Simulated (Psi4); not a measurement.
## Single-point calculation, with input and output: CH4AlClO (part 1 of 2)

System: CH4AlClO.
Method: B3LYP/def2-TZVP, UKS, dispersion D3(BJ) (Psi4 1.11).

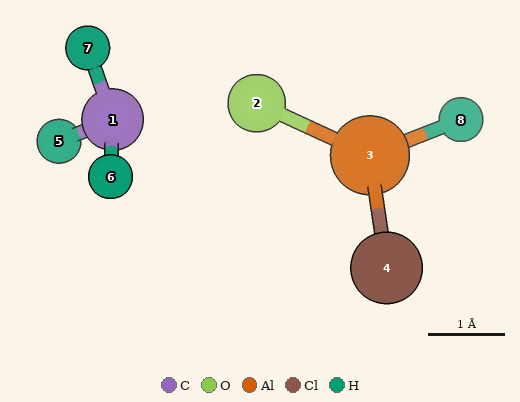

Figure 1. The structure as given in the input (ball-and-stick view, seen at a tilt; atoms are numbered from 1 in the order of the input). Sticks mark near contacts. Bond lengths as drawn: Al–Cl 2.10 Å, Al–H 1.56 Å, Al–O 1.67 Å and C–H 1.09 to 1.10 Å.

### Input file (run.py)
```python
import psi4

psi4.set_memory(1600000000)
psi4.set_num_threads(1)
psi4.set_output_file('run.log', False)

with open('ch4alclo.xyz') as f:
    atoms = ''.join(f.readlines()[2:])
mol = psi4.geometry('0 1\n' + atoms + 'symmetry c1')

psi4.set_options({
    'reference': 'uks',
    'guess_mix': True,
})

psi4.set_options({'reference': 'uhf', 'stability_analysis': 'follow', 'max_attempts': 5})
psi4.energy("scf/def2-TZVP")
psi4.set_options({'reference': 'uks', 'stability_analysis': 'none', 'guess': 'read', 'guess_mix': False})

E, wfn = psi4.energy("b3lyp-d3bj/def2-TZVP", molecule=mol, return_wfn=True)
print(f'b3lyp-d3bj/def2-TZVP energy: {E:.10f} Eh')
```

### File ch4alclo.xyz
```
8
CH4AlClO
C     -0.124364     1.849933     0.517514
O      0.645300     0.052000    -0.246000
Al     0.103400    -1.519700    -0.426600
Cl    -1.829000    -2.007800     0.224400
H     -0.138164     2.611733    -0.267986
H     -1.143064     1.735533     0.904514
H      0.513636     2.211933     1.329514
H      1.038000    -2.593300    -1.072900
```

Machine: 1 thread of Intel Xeon (Granite Rapids), 64 GiB of memory available, shared host.

Launched with:
```bash
python run.py
```

### Log
```
h
    h
    h

    -----------------------------------------------------------------------

    Memory:     1.5 GiB
    Threads:    1
                ecpint, einsums, f̶o̶r̶t̶e̶, gauxc, gcp, g̶d̶m̶a̶, geometric, g̶p̶u̶_̶d̶f̶c̶c̶,
                i̶n̶t̶e̶g̶r̶a̶t̶o̶r̶x̶x̶, i̶p̶i̶, libefp, m̶d̶i̶, m̶p̶2̶d̶, m̶r̶c̶c̶, ooo,
                o̶p̶e̶n̶f̶e̶r̶m̶i̶o̶n̶p̶s̶i̶4̶, pcmsolver, p̶s̶i̶4̶f̶o̶c̶k̶c̶i̶, p̶s̶i̶x̶a̶s̶,
                p̶y̶e̶i̶n̶s̶u̶m̶s̶, r̶e̶s̶p̶, s̶i̶m̶i̶n̶t̶, s̶n̶s̶m̶p̶2̶,
                v̶2̶r̶d̶m̶_̶c̶a̶s̶s̶c̶f̶

   => Loading Basis Set <=

    Name: DEF2-TZVP
    Role: ORBITAL
    Keyword: BASIS

         ---------------------------------------------------------
                                   SCF
                              UHF Reference
                        1 Threads,   1525 MiB Core
         ---------------------------------------------------------

  ==> Geometry <==

    Molecular point group: c1
    Full point group: C1

    Geometry (in Angstrom), charge = 0, multiplicity = 1:

       Center              X                  Y                   Z               Mass
    ------------   -----------------  -----------------  -----------------  -----------------
         C            0.429672460286     2.745756399992     0.522704269659    12.000000000000
         O            1.199336460286     0.947823399992    -0.240809730341    15.994914619570
         AL           0.657436460286    -0.623876600008    -0.421409730341    26.981538530000
         CL          -1.274963539714    -1.111976600008     0.229590269659    34.968852682000
         H            0.415872460286     3.507556399992    -0.262795730341     1.007825032230
         H           -0.589027539714     2.631356399992     0.909704269659     1.007825032230
         H            1.067672460286     3.107756399992     1.334704269659     1.007825032230
         H            1.592036460286    -1.697476600008    -1.067709730341     1.007825032230

  Running in c1 symmetry.

  Rotational constants: A =      0.22893  B =      0.07292  C =      0.05588 [cm^-1]
  Rotational constants: A =   6863.25137  B =   2186.04617  C =   1675.33586 [MHz]
  Nuclear repulsion =  182.562980133235811

  Charge       = 0
  Multiplicity = 1
  Electrons    = 48
  Nalpha       = 24
  Nbeta        = 24

  ==> Algorithm <==

  SCF Algorithm Type is DF.
  DIIS enabled.
  MOM disabled.
  Fractional occupation disabled.
  Guess Type is SAD.
  Energy threshold   = 1.00e-06
  Density threshold  = 1.00e-06
  Integral threshold = 1.00e-12

  ==> Primary Basis <==

  Basis Set: DEF2-TZVP
    Blend: DEF2-TZVP
    Number of shells: 64
    Number of basis functions: 160
    Number of Cartesian functions: 180
    Spherical Harmonics?: true
    Max angular momentum: 3

   => Loading Basis Set <=

    Name: (DEF2-TZVP AUX)
    Role: JKFIT
    Keyword: DF_BASIS_SCF

  ==> Integral Setup <==

  DFHelper Memory: AOs need 0.092 GiB; user supplied 1.118 GiB.
  SCF_SUBTYPE=INCORE selected. In-core MEM_DF algorithm will be used.
  Using in-core AOs.

  ==> MemDFJK: Density-Fitted J/K Matrices <==

    J tasked:                   Yes
    K tasked:                   Yes
    wK tasked:                   No
    Memory [MiB]:              1144
    Algorithm:                 Core
    Schwarz Cutoff:           1E-12
    Mask sparsity (%):       7.0312
    Fitting Condition:        1E-10

   => Auxiliary Basis Set <=

  Basis Set: (DEF2-TZVP AUX)
    Blend: DEF2-UNIVERSAL-JKFIT
    Number of shells: 150
    Number of basis functions: 480
    Number of Cartesian functions: 572
    Spherical Harmonics?: true
    Max angular momentum: 4

  Minimum eigenvalue in the overlap matrix is 1.7459311758E-03.
  Reciprocal condition number of the overlap matrix is 2.7829907089E-04.
    Using symmetric orthogonalization.

  ==> Pre-Iterations <==

  SCF Guess: Superposition of Atomic Densities via on-the-fly atomic UHF (no occupation information).

   -------------------------
    Irrep   Nso     Nmo
   -------------------------
     A        160     160
   -------------------------
    Total     160     160
   -------------------------

  ==> Iterations <==

                           Total Energy        Delta E     RMS |[F,P]|

   @DF-UHF iter SAD:  -814.92972594155935   -8.14930e+02   0.00000e+00
  Mixing beta HOMO/LUMO orbitals (24,25)
   @DF-UHF iter   1:  -816.38533635633542   -1.45561e+00   3.75408e-03 DIIS/ADIIS
   @DF-UHF iter   2:  -815.95972262229054    4.25614e-01   6.03703e-03 DIIS/ADIIS
   @DF-UHF iter   3:  -816.05540181720824   -9.56792e-02   7.08018e-03 DIIS/ADIIS
   @DF-UHF iter   4:  -816.50125268563283   -4.45851e-01   1.05210e-03 DIIS/ADIIS
   @DF-UHF iter   5:  -816.52501318464260   -2.37605e-02   2.90752e-04 DIIS/ADIIS
   @DF-UHF iter   6:  -816.53081439691073   -5.80121e-03   1.92846e-04 DIIS/ADIIS
   @DF-UHF iter   7:  -816.53372253305122   -2.90814e-03   1.39776e-04 DIIS/ADIIS
   @DF-UHF iter   8:  -816.53572064845196   -1.99812e-03   9.10140e-05 DIIS
   @DF-UHF iter   9:  -816.53686781435897   -1.14717e-03   4.17694e-05 DIIS
   @DF-UHF iter  10:  -816.53705020278596   -1.82388e-04   1.77579e-05 DIIS
   @DF-UHF iter  11:  -816.53709254044281   -4.23377e-05   6.06630e-06 DIIS
   @DF-UHF iter  12:  -816.53709626952468   -3.72908e-06   1.71798e-06 DIIS
   @DF-UHF iter  13:  -816.53709642875162   -1.59227e-07   7.64384e-07 DIIS
  Energy and wave function converged.

    Negative totally symmetric eigenvalue detected: -0.077608
    Wavefunction unstable!
    Lowest UHF->UHF stability eigenvalues:
       A -0.077608

    Rotating orbitals by 0.5 * pi / 2 radians along unstable eigenvector.
    Running SCF again with the rotated orbitals.
   @DF-UHF iter  14:  -816.15218116676817   -8.16152e+02   3.16247e-03 DIIS/ADIIS
   @DF-UHF iter  15:  -816.48652141871582   -3.34340e-01   1.74630e-03 DIIS/ADIIS
   @DF-UHF iter  16:  -816.53788430544705   -5.13629e-02   5.48079e-04 DIIS/ADIIS
   @DF-UHF iter  17:  -816.54928054457685   -1.13962e-02   2.34408e-04 DIIS/ADIIS
   @DF-UHF iter  18:  -816.55169657953263   -2.41603e-03   1.26826e-04 DIIS/ADIIS
   @DF-UHF iter  19:  -816.55265052907941   -9.53950e-04   7.37169e-05 DIIS
   @DF-UHF iter  20:  -816.55308677582593   -4.36247e-04   3.11677e-05 DIIS
   @DF-UHF iter  21:  -816.55318065274776   -9.38769e-05   1.12557e-05 DIIS
   @DF-UHF iter  22:  -816.55319084892483   -1.01962e-05   5.56593e-06 DIIS
   @DF-UHF iter  23:  -816.55319321725460   -2.36833e-06   3.81815e-06 DIIS
   @DF-UHF iter  24:  -816.55319490661464   -1.68936e-06   2.66007e-06 DIIS
   @DF-UHF iter  25:  -816.55319608897423   -1.18236e-06   1.78192e-06 DIIS
   @DF-UHF iter  26:  -816.55319670755250   -6.18578e-07   9.54563e-07 DIIS
    Wavefunction stable under totally symmetric rotations.
    Lowest totally symmetric eigenvalue: 0.066844
    Lowest UHF->UHF stability eigenvalues:
       A 0.066844

    Stability analysis over.

  ==> Post-Iterations <==

   @Spin Contamination Metric:   6.219665208E-01
   @S^2 Expected:                0.000000000E+00
   @S^2 Observed:                6.219665208E-01
   @S   Expected:                0.000000000E+00
   @S   Observed:                0.000000000E+00

    Orbital Energies [Eh]
    ---------------------

    Alpha Occupied:

       1A   -104.814261     2A    -58.503170     3A    -20.584684
       4A    -11.261255     5A    -10.544118     6A     -8.010608
       7A     -8.009994     8A     -8.009901     9A     -4.917633
      10A     -3.233533    11A     -3.233518    12A     -3.230663
      13A     -1.309169    14A     -1.074332    15A     -0.899808
      16A     -0.634559    17A     -0.583222    18A     -0.568005
      19A     -0.556748    20A     -0.528864    21A     -0.520628
      22A     -0.479904    23A     -0.466285    24A     -0.455089

    Alpha Virtual:

      25A      0.072064    26A      0.097032    27A      0.120907
      28A      0.141173    29A      0.169775    30A      0.203411
      31A      0.230609    32A      0.230754    33A      0.260039
      34A      0.262350    35A      0.295429    36A      0.314477
      37A      0.327596    38A      0.339535    39A      0.354057
      40A      0.357130    41A      0.378913    42A      0.380470
      43A      0.412789    44A      0.493169    45A      0.523767
      46A      0.529210    47A      0.561734    48A      0.591501
      49A      0.632062    50A      0.637838    51A      0.653789
      52A      0.654199    53A      0.697494    54A      0.703719
      55A      0.713303    56A      0.723946    57A      0.725140
      58A      0.773131    59A      0.854610    60A      0.899080
      61A      0.899774    62A      0.907236    63A      0.914024
      64A      0.943149    65A      0.956257    66A      0.974564
      67A      0.998705    68A      1.036393    69A      1.081570
      70A      1.086468    71A      1.099263    72A      1.130332
      73A      1.155322    74A      1.178415    75A      1.190092
      76A      1.243763    77A      1.292491    78A      1.333402
      79A      1.436481    80A      1.707897    81A      1.752410
      82A      1.783872    83A      1.787436    84A      1.796244
      85A      1.802159    86A      1.924252    87A      2.045696
      88A      2.063593    89A      2.079900    90A      2.126774
      91A      2.134387    92A      2.154576    93A      2.192202
      94A      2.218742    95A      2.230215    96A      2.246539
      97A      2.263836    98A      2.266953    99A      2.289421
     100A      2.326734   101A      2.362894   102A      2.399238
     103A      2.401971   104A      2.420399   105A      2.429200
     106A      2.446070   107A      2.488393   108A      2.507725
     109A      2.577786   110A      2.579231   111A      2.598720
     112A      2.627879   113A      2.646733   114A      2.658991
     115A      2.712827   116A      2.724435   117A      2.848704
     118A      2.850838   119A      2.877177   120A      3.017370
     121A      3.105573   122A      3.136510   123A      3.146912
     124A      3.208549   125A      3.291324   126A      3.355106
     127A      3.387618   128A      3.511206   129A      3.520870
     130A      3.606556   131A      3.646934   132A      3.786599
     133A      3.825684   134A      3.842363   135A      3.942173
     136A      4.543601   137A      4.554571   138A      4.711475
     139A      5.570964   140A      5.575803   141A      5.609875
     142A      5.616063   143A      5.635962   144A      5.694090
     145A      5.798081   146A      6.808650   147A      6.876205
     148A      7.030141   149A      7.175809   150A      7.308376
     151A      8.200658   152A      9.868854   153A     10.049220
     154A     10.322470   155A     11.510500   156A     11.549450
     157A     11.780759   158A     23.116230   159A     25.618641
     160A     44.927581

    Beta Occupied:

       1A   -104.814337     2A    -58.503322     3A    -20.553616
       4A    -11.280555     5A    -10.544195     6A     -8.010778
       7A     -8.010073     8A     -8.010008     9A     -4.917877
      10A     -3.233998    11A     -3.232498    12A     -3.231189
      13A     -1.188732    14A     -1.074551    15A     -0.956064
      16A     -0.592934    17A     -0.579088    18A     -0.571158
      19A     -0.517867    20A     -0.488822    21A     -0.486546
      22A     -0.462831    23A     -0.453178    24A     -0.409977

    Beta Virtual:

      25A      0.071228    26A      0.073162    27A      0.110431
      28A      0.143664    29A      0.181949    30A      0.200252
      31A      0.223472    32A      0.225770    33A      0.256340
      34A      0.261244    35A      0.294247    36A      0.301202
      37A      0.330277    38A      0.335943    39A      0.356756
      40A      0.358742    41A      0.375295    42A      0.379298
      43A      0.395357    44A      0.496431    45A      0.521060
      46A      0.523121    47A      0.562202    48A      0.593222
      49A      0.626551    50A      0.629078    51A      0.639051
      52A      0.644131    53A      0.688274    54A      0.697471
      55A      0.710598    56A      0.722674    57A      0.724326
      58A      0.783787    59A      0.855375    60A      0.894888
      61A      0.899862    62A      0.912504    63A      0.912667
      64A      0.944095    65A      0.951634    66A      0.978204
      67A      1.000753    68A      1.068412    69A      1.081465
      70A      1.083365    71A      1.089485    72A      1.117170
      73A      1.148207    74A      1.165282    75A      1.190570
      76A      1.238055    77A      1.288516    78A      1.335470
      79A      1.448377    80A      1.694814    81A      1.743043
      82A      1.774637    83A      1.782846    84A      1.789509
      85A      1.823110    86A      1.925430    87A      2.048936
      88A      2.062803    89A      2.078227    90A      2.134234
      91A      2.135495    92A      2.158873    93A      2.198910
      94A      2.222788    95A      2.229469    96A      2.249359
      97A      2.265127    98A      2.268324    99A      2.289021
     100A      2.329953   101A      2.364583   102A      2.389001
     103A      2.393242   104A      2.421310   105A      2.429324
     106A      2.451573   107A      2.499852   108A      2.509387
     109A      2.577689   110A      2.580299   111A      2.604491
     112A      2.628272   113A      2.648843   114A      2.661335
     115A      2.712866   116A      2.727198   117A      2.838299
     118A      2.848211   119A      2.887720   120A      3.020941
     121A      3.124670   122A      3.124821   123A      3.160615
     124A      3.209182   125A      3.322531   126A      3.328586
     127A      3.355691   128A      3.489490   129A      3.502613
     130A      3.594486   131A      3.638599   132A      3.790216
     133A      3.804054   134A      3.837746   135A      3.956485
     136A      4.532655   137A      4.544201   138A      4.701798
     139A      5.608093   140A      5.613884   141A      5.626641
     142A      5.633494   143A      5.666353   144A      5.727093
     145A      5.842619   146A      6.869508   147A      6.930637
     148A      7.059972   149A      7.229290   150A      7.366458
     151A      8.201550   152A      9.868556   153A     10.049029
     154A     10.323416   155A     11.510431   156A     11.549368
     157A     11.780620   158A     23.101997   159A     25.618542
     160A     44.944111

    Final Occupation by Irrep:
              A
    DOCC [    24 ]
    SOCC [     0 ]
    NA   [    24 ]
    NB   [    24 ]

  @DF-UHF Final Energy:  -816.55319670755250

   => Energetics <=

    Nuclear Repulsion Energy =            182.5629801332358113
    One-Electron Energy =               -1493.6785303524125084
    Two-Electron Energy =                 494.5623535116241101
    Total Energy =                       -816.5531967075525017

  UHF NO Occupations:
  HONO-2 :   22  A 1.9988687
  HONO-1 :   23  A 1.9988075
  HONO-0 :   24  A 1.6234877
  LUNO+0 :   25  A 0.3765123
  LUNO+1 :   26  A 0.0011925
  LUNO+2 :   27  A 0.0011313
  LUNO+3 :   28  A 0.0011246

Computation Completed

Properties will be evaluated at   0.000000,   0.000000,   0.000000 [a0]

Properties computed using the SCF density matrix

 Multipole Moments:

 ------------------------------------------------------------------------------------
     Multipole            Electronic (a.u.)      Nuclear  (a.u.)        Total (a.u.)
```

Timing: the Psi4 run behind this (8 atoms in its input) took 19 s of wall time on one thread of Intel Xeon 6975P-C (Granite Rapids). The machine was shared, so the time is rough.
